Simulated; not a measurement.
```xyz
8
charge 1, multiplicity 1
B     0.6601   -0.5291    0.1677
O     0.0095    0.7183    0.3366
Si    1.4230   -2.1837    0.4420
C    -1.1211    1.1176    0.0127
H    -1.8055    0.4791   -0.5489
H    -1.3949    2.1245    0.3220
H     1.9271   -0.4923    0.0226
H     0.3794   -1.3169   -0.7989
```

Work out the structure from the coordinates.

It has 8 atoms: 1 carbon, 4 hydrogen, 1 boron, 1 oxygen and 1 silicon (CH₄BOSi⁺). The point group is C1. Coordination: 1 B see-saw; 1 O bent; 1 C trigonal planar.

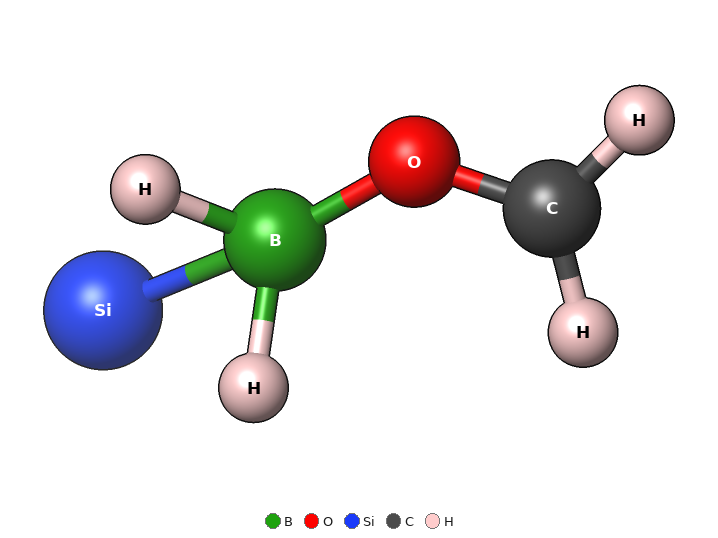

(Drawn from a calculation with the program.)

Time and hardware: the r2SCAN-D4/def2-TZVPP run behind this (8 atoms in its input) took 3.4 s (wall time) on 2 threads of Arm Neoverse V2. The host was shared with other jobs. The program was a development build.
